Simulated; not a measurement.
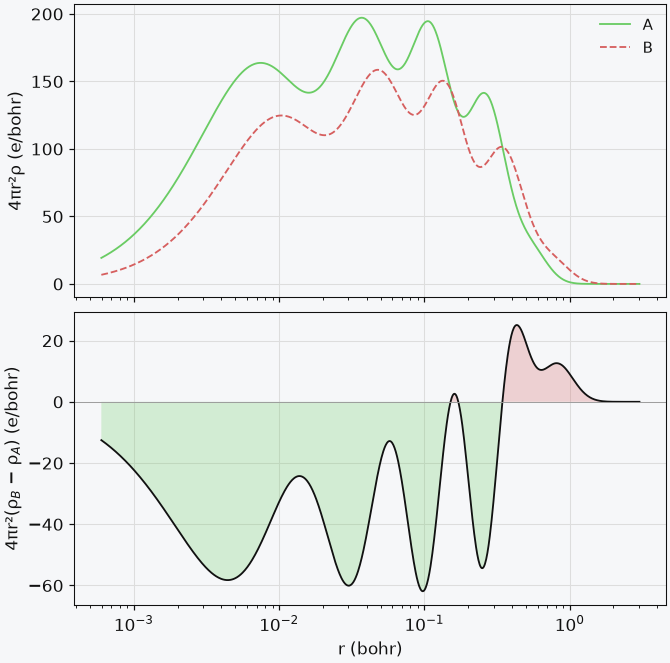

Two nuclei with the same 68 electrons, [Xe] 4f14, were computed: Fm³²⁺; Po¹⁶⁺. Theory: Dirac Kohn-Sham, PBE, spin-unpolarised, spherical densities, finite nucleus (computed with the in-house radial solver).

The plot shows both radial densities and the radial density of run B less that of run A; on the logarithmic r axis, areas aren't charges.

> Which run is A and which is B? Where does the charge move?

A is Fm³²⁺; B is Po¹⁶⁺. B holds 11 electrons more than A where the difference is positive (most at r = 0.43 bohr) and 11 electrons fewer where it is negative (most at r = 0.097 bohr), with no net change. The larger nuclear charge draws every shell in.

Time and hardware: two timed runs behind this needed 0.16 s of wall time each, on one thread (processor not recorded).
